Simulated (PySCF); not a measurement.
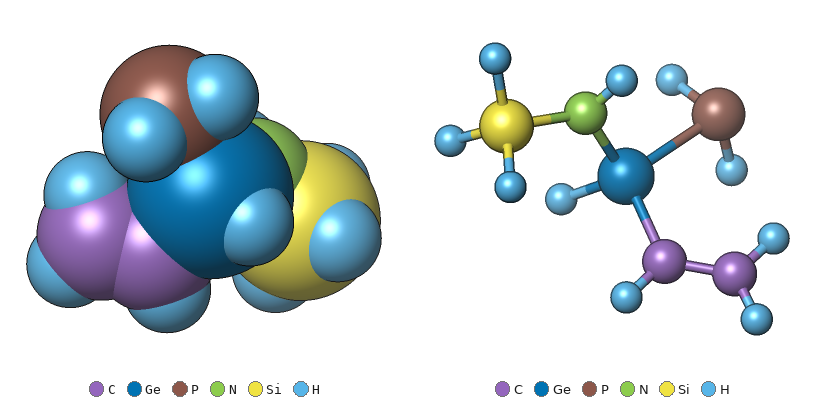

Both panels show the same species.

Computed geometry: GFN2-xTB optimisation. No frequency run is at hand to confirm it as a minimum.

What is the molecular formula?

Answer. C₂H₁₀GeNPSi, 16 atoms: 2 carbon, 10 hydrogen, 1 germanium, 1 nitrogen, 1 phosphorus and 1 silicon.

Write the SMILES.

Answer. C=[CH][Ge@H]([PH2])[NH][SiH3]

Count the bonded pairs by element.

Answer. 3 C–H, 3 Si–H, 2 P–H, 1 C–C, 1 C–Ge, 1 Ge–P, 1 Ge–N, 1 N–Si, 1 Ge–H, 1 N–H.

Which point group does it belong to?

Answer. C1.

Name some functional groups or characteristic bonds that it holds.

Answer. Among them: alkene, Si–H bond, Si–N bond.

The parts below concern this one geometry. Atoms keep their numbers from picture to picture.

## Geometry

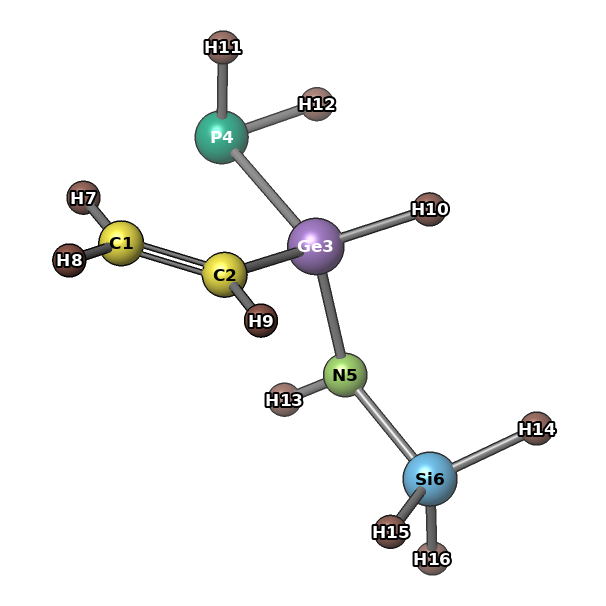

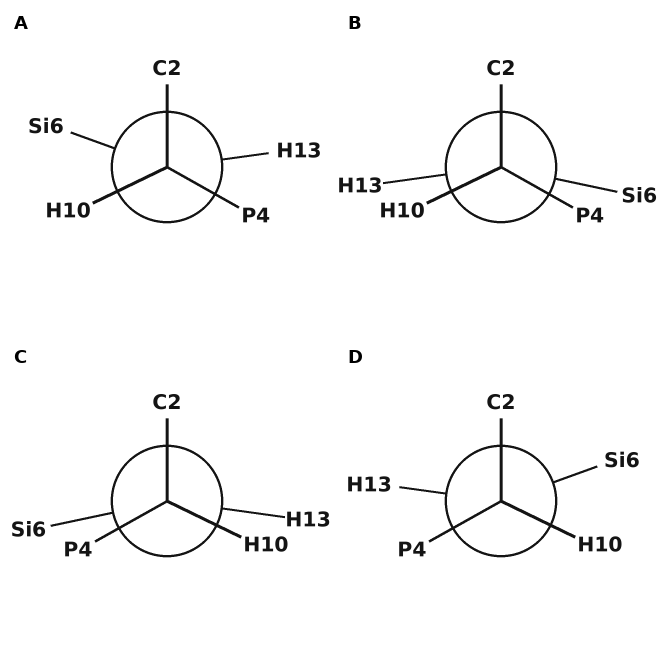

Distant atoms are faded towards the background colour. Bonds that would overlap in a projection are set slightly apart. No frequency run is at hand to confirm it as a minimum.

Which Newman projection shows the view along Ge3–N5, with Ge3 in front?

Answer. A. The torsion angle P4–Ge3–N5–Si6 is 170°, antiperiplanar (anti).

## Electronic properties

No frequency run is at hand to confirm it as a minimum. Properties computed with CAM-B3LYP/def2-SVPD, gas phase (PySCF 2.14.0). Excitations: vertical, linear response.

Give the LUMO energy (Kohn–Sham orbital) at this level.

Answer. 0.53 eV.

Give the brightest of the 8 lowest singlets at this level.

Answer. 7.02 eV.

Estimate the lowest vertical singlet excitation.

Answer. 5.72 eV.

What is the HOMO energy (Kohn–Sham orbital)?

Answer. −8.39 eV.

## Dipole moment

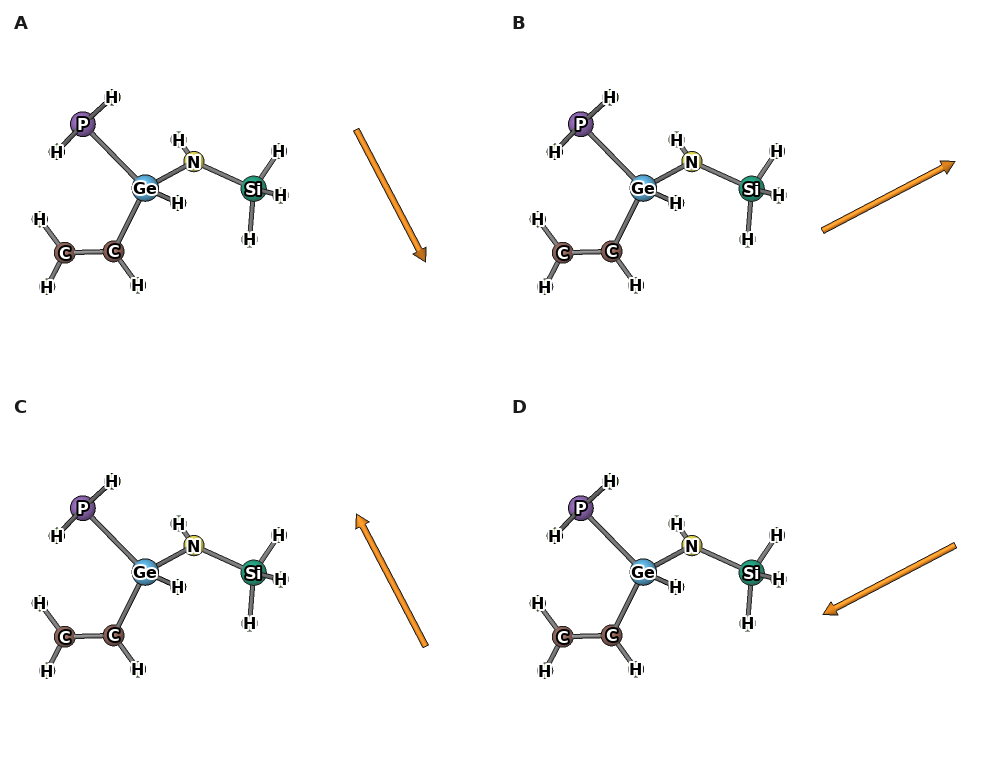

The same molecule four times, each with an arrow. No frequency run is at hand to confirm it as a minimum. Method: CAM-B3LYP/def2-SVPD, gas phase (PySCF 2.14.0).

Which arrow points along the dipole moment, from the negative to the positive end?

Answer. D. The dipole moment is 0.83 D.

## Polarisability

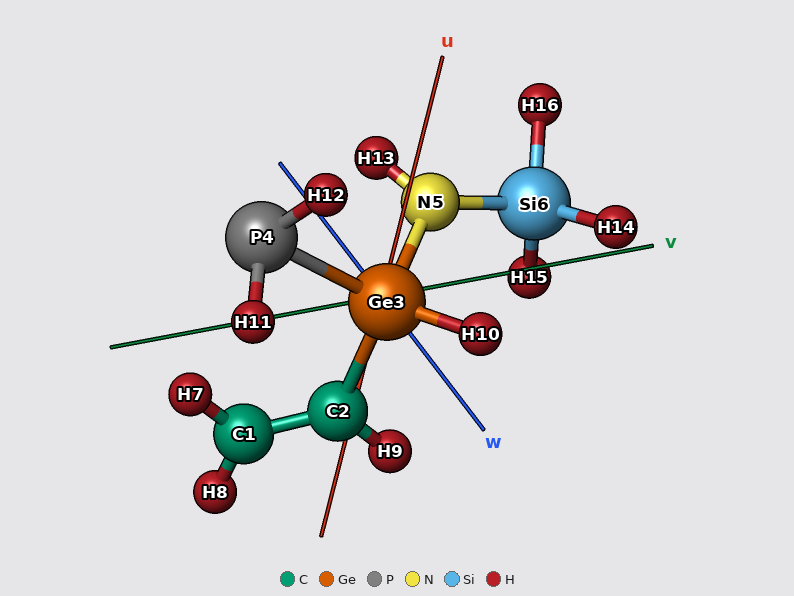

The lines u, v and w are the principal axes of the static dipole polarisability. No frequency run is at hand to confirm it as a minimum. Method: CAM-B3LYP/def2-SVPD (PySCF 2.14.0).

Along which axis is the molecule most polarisable, and along which least?

Answer. Most along v, least along w.

Give the three principal values.

Answer. u 115.9, v 135.2, w 94.3 bohr³; mean 115.1, anisotropy 35.4 bohr³.

The geometry is semi-empirical. Around Ge, P, Si such bond lengths and angles can be off by a tenth of an ångström or more and by several degrees, and values that hang on the shape move with them.

Run time: the TDDFT CAM-B3LYP/def2-SVPD run behind this (16 atoms in its input) took 93 s of wall time on one thread (processor not recorded).
